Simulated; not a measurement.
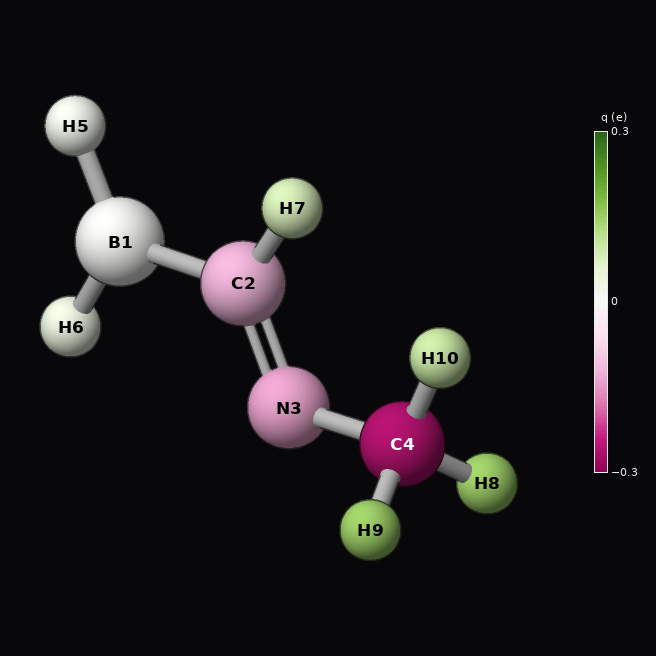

Atoms are coloured by their Mulliken charges. The computed structure is the end point of a PBE0-D4/def2-TZVP optimisation. No frequency run is at hand to confirm it as a minimum. Level of theory: RKS PBE0-D4/def2-TZVP.

Give the Mulliken charges atom by atom.

| atom | value (e) |
| --- | --- |
| B1 | 0.00 |
| C2 | −0.12 |
| N3 | −0.14 |
| C4 | −0.26 |
| H5 | 0.01 |
| H6 | 0.03 |
| H7 | 0.08 |
| H8 | 0.14 |
| H9 | 0.14 |
| H10 | 0.09 |

Mulliken values depend strongly on the basis set and can even reverse the polarity of a bond.

The PBE0-D4/def2-TZVP relaxation behind this (10 atoms in its input) took 48 s on 2 threads of AMD EPYC 7B13. The host was shared, and the program was a development build.
